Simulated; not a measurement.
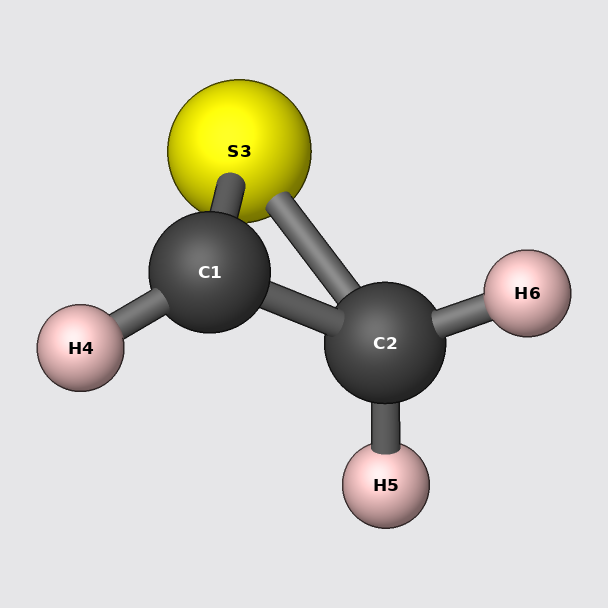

The questions are on Mulliken charges. The species is neutral and a spin doublet. Computed geometry: PBE0-D4/def2-TZVP optimisation. No frequency run is at hand to confirm it as a minimum. Properties computed with UKS PBE0-D4/def2-TZVP.

Question: Which atom carries the highest charge (most positive or least negative)?

Answer: H4, H6 (0.15 e).

Question: And the lowest?

Answer: C2 (−0.20 e).

Give the Mulliken charges atom by atom.

| atom | value (e) |
| --- | --- |
| C1 | −0.18 |
| C2 | −0.20 |
| S3 | −0.05 |
| H4 | 0.15 |
| H5 | 0.14 |
| H6 | 0.15 |

Mulliken values depend strongly on the basis set and can even reverse the polarity of a bond.

Time and hardware: the PBE0-D4/def2-TZVP relaxation behind this (6 atoms in its input) took 9 s (wall time) on 2 threads of Intel Xeon 6975P-C. The host was shared, and the program was a development build.
